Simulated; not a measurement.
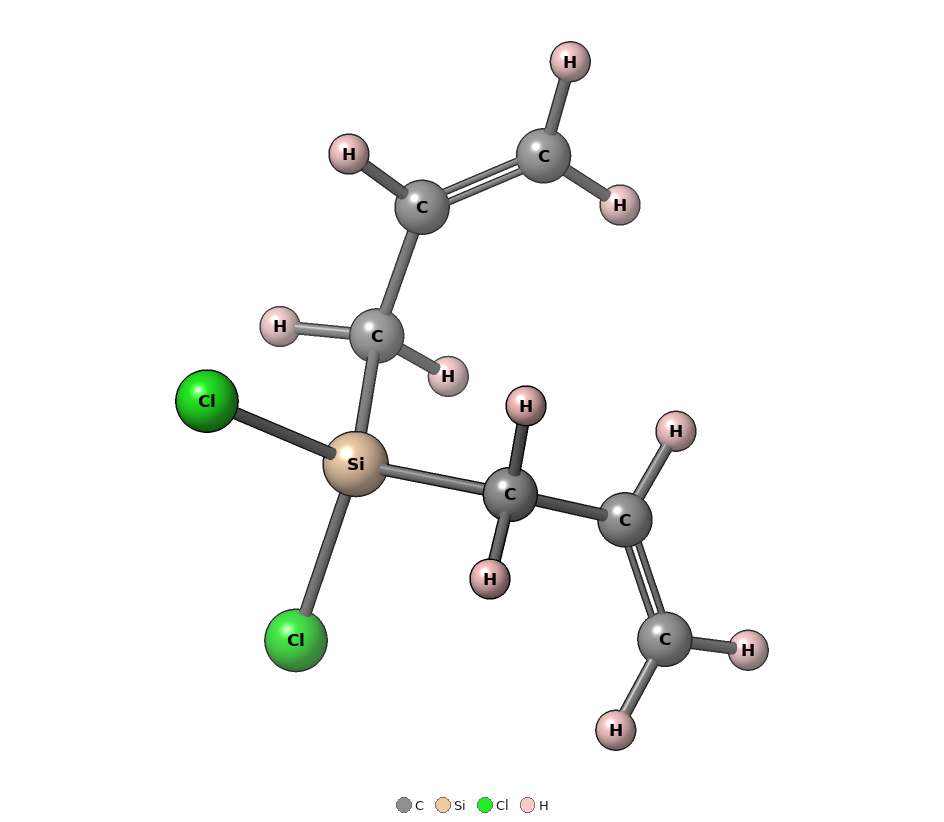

Orthographic view. Depth is shown by fading: the farther an atom, the more it takes the colour of the background. Computed geometry: PBE-D4/def2-SVP optimisation. No frequency run is at hand to confirm it as a minimum.

Q: Give the standard InChI.

A: InChI=1S/C6H10Cl2Si/c1-3-5-9(7,8)6-4-2/h3-4H,1-2,5-6H2

Run time: the calculation behind this (19 atoms in its input) took 23 s (wall time) on one NVIDIA H100 GPU, with 5 threads of AMD EPYC 7R13. The host and GPU were shared, and the program was a development build.
